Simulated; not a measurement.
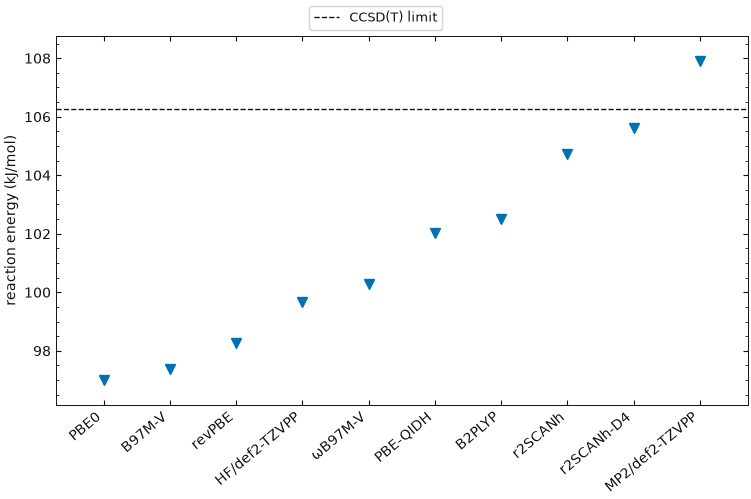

Electronic reaction energy of InH₂SeCl ([Cl][InH][SeH]) + H₂ ([H][H]) → InH₃Se ([SeH][InH2]) + HCl (Cl) (SMILES in brackets) at several levels (functionals in def2-TZVPP unless a basis is named), isolated molecules at PBE0-D4 triple-zeta geometries, minima by their frequencies, no zero-point or thermal terms. The line is frozen-core CCSD(T) at the basis limit (MP2 extrapolated from triple and quadruple zeta, plus CCSD(T) less MP2 in a smaller set). PBE-QIDH and B2PLYP hold a correlation term that converges slowly with the basis, so part of the distance to the limit is basis error. No dispersion term is added to PBE0, revPBE, PBE-QIDH, B2PLYP and r2SCANh. The distance of MP2/def2-TZVPP to the limit includes basis error. Core potentials past Kr. The limit lies 8.2 kJ/mol from CCSD(T)/def2-TZVPP, so the line itself is uncertain by a part of that.

### What range do the values span, the line included?

From 97.0 kJ/mol (PBE0) to 107.9 kJ/mol (MP2/def2-TZVPP).

### Give the values.

```tsv
level	kJ/mol	less CCSD(T) limit
PBE0	97.0	−9.2
B97M-V	97.4	−8.9
revPBE	98.3	−8.0
HF/def2-TZVPP	99.7	−6.6
ωB97M-V	100.3	−6.0
PBE-QIDH	102.0	−4.2
B2PLYP	102.5	−3.7
r2SCANh	104.7	−1.5
r2SCANh-D4	105.6	−0.6
MP2/def2-TZVPP	107.9	1.6
CCSD(T) limit	106.3	0.0
```

Note: no scalar relativity up to krypton; outer-core shells are correlated without core-valence functions, which makes the correlated values less sure; spin-orbit coupling is left out, and with In it can shift these values.
